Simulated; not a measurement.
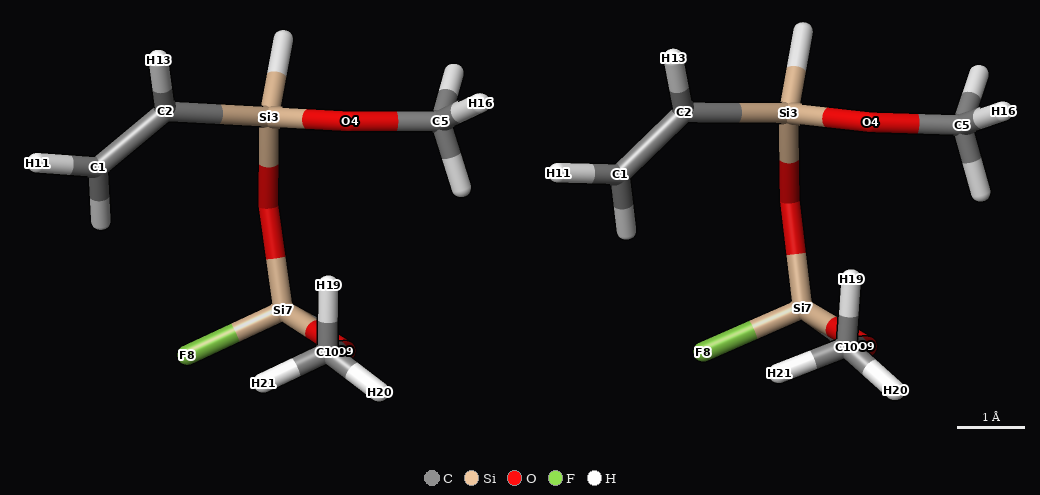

Two geometries of C4H11FO3Si2, drawn at one scale. One is the start of a relaxation, the other its converged end. A stick model, seen face on.

Method: RKS PBE0-D4/def2-TZVP. Settings: force threshold 0.005 eV/Å; at most 150 steps.

> Which geometry has the lower energy?

The left one is the relaxed one. The start comes from PBE-D4/def2-SVP. After 23 accepted moves (27 points after the start) the energy has fallen by 0.215 eV. Largest force component: 0.99 eV/Å at the start, 0.0026 eV/Å at the end. The line search rejected the trial steps at points 4, 8, 12, 22 of the run, counted from 0. The forces were under the threshold at step 16 (counted from 0), but the run went on from there. The largest move after the best rigid fit is that of an H atom, 0.17 Å. Largest moves by element: H 0.17 Å, O 0.15 Å, C 0.11 Å, F 0.09 Å, Si 0.07 Å. Near-neighbour distances that change, for instance: F–Si 1.641 → 1.596 Å, O–Si 1.678 → 1.637 Å, O–Si 1.655 → 1.616 Å, C–H 1.115 → 1.096 Å. Bond angles that change, for instance: Si–O–Si 141.6° → 147.5°.

Time and hardware: the PBE0-D4/def2-TZVP relaxation behind this (21 atoms in its input) needed 1.7 min (wall time) on one NVIDIA H100 GPU, with 4 threads (processor not recorded). The GPU was shared, and the program was a development build.
